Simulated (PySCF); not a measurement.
**C₄H₈F₃O₂PSi (SMILES COC(=O)P([SiH2]C)C(F)(F)F): density, localisation and related maps**

```yaml
atoms:
  - { symbol: C, position_ang: [3.1633, 0.2127, -0.2197] }
  - { symbol: O, position_ang: [1.8783, 0.7303, 0.1141] }
  - { symbol: C, position_ang: [0.9736, -0.1297, 0.5523] }
  - { symbol: O, position_ang: [1.1322, -1.3115, 0.7120] }
  - { symbol: P, position_ang: [-0.5830, 0.7329, 0.9977] }
  - { symbol: Si, position_ang: [-1.9789, -0.4999, -0.3274] }
  - { symbol: C, position_ang: [-2.1715, -2.1408, 0.5963] }
  - { symbol: C, position_ang: [-0.4202, 2.1790, -0.1920] }
  - { symbol: F, position_ang: [-0.0530, 1.8382, -1.4418] }
  - { symbol: F, position_ang: [-1.6111, 2.7924, -0.3174] }
  - { symbol: F, position_ang: [0.4447, 3.1078, 0.2210] }
  - { symbol: H, position_ang: [3.7877, 1.0767, -0.4302] }
  - { symbol: H, position_ang: [3.5632, -0.3634, 0.6161] }
  - { symbol: H, position_ang: [3.0894, -0.4316, -1.0975] }
  - { symbol: H, position_ang: [-3.1999, 0.3115, -0.3798] }
  - { symbol: H, position_ang: [-1.4049, -0.6666, -1.6694] }
  - { symbol: H, position_ang: [-2.8098, -2.8271, 0.0495] }
  - { symbol: H, position_ang: [-1.2017, -2.6134, 0.7347] }
  - { symbol: H, position_ang: [-2.6081, -1.9882, 1.5802] }
```

Geometry: GFN2-xTB.

All numbers below come from PBE0/pcSseg-1, SCF density, gas phase, non-relativistic in PySCF 2.14.0.

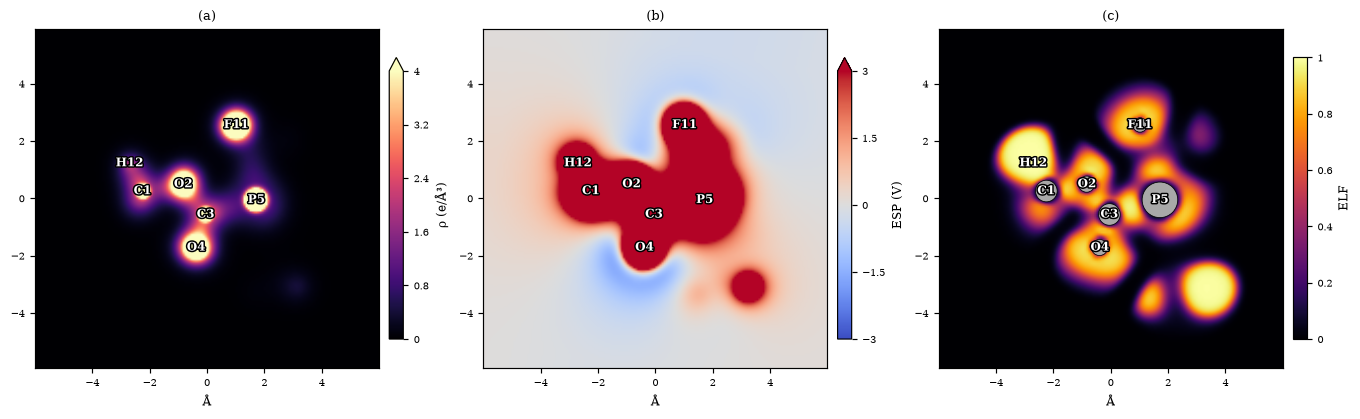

Figure 1. (a) electron density; (b) molecular electrostatic potential; (c) ELF on the plane of atoms C1, O2 and C3. Grey discs cover the atomic cores in the ELF map.

### Interpret the plot.

The section cuts through C, O, P, F and H sites.
C–O (1.20 Å): ρ is about 3.3 e/Å³ halfway; the ELF peaks at about 0.85 between the atoms; a short, multiple covalent bond.
C–P (1.83 Å): the density is about 1.2 e/Å³ at the midpoint; the ELF peaks at about 0.95 between the atoms, as expected for a shared electron pair.
C–H (1.09 Å): ρ is about 2.1 e/Å³ halfway; the ELF climbs to about 1 towards the hydrogen, as it does in any bond to H; a covalent bond by its length.
C–O (1.32 Å): ρ is about 2.5 e/Å³ halfway; the ELF peaks at about 0.85 between the atoms, as expected for a polar covalent bond.
The ELF also peaks beside O4 and F11, away from the bonds: lone-pair regions.
In this plane, outside the dense part of the molecule, the potential is most negative (−1.6 V) near O4.

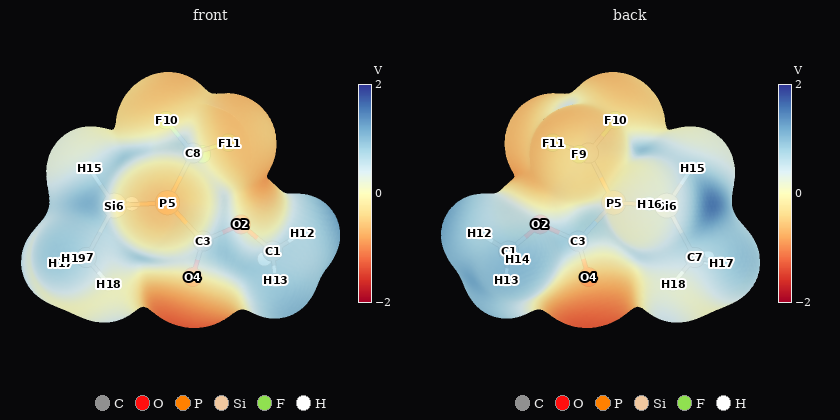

Figure 2. The molecular electrostatic potential painted on the density surface at 0.002 e/bohr³, seen from the front and from behind; red is negative and blue positive.

### Which sites attract a positive test charge, and which a negative one?

A positive charge is drawn to the negative regions and a negative charge to the positive ones. The most negative region (about −1.3 V, or −30 kcal/mol for a unit charge) lies over O4, the most positive (about +1.5 V, or +35 kcal/mol for a unit charge) over Si6. O4 is a likely acceptor of a hydrogen bond.

### What dipole moment does the calculation give?

Its dipole moment is 1.64 D.

Timing: the PBE0/pcSseg-1 NMR shielding run behind this (19 atoms in its input) took 3.5 min (wall time) on one thread (processor not recorded).
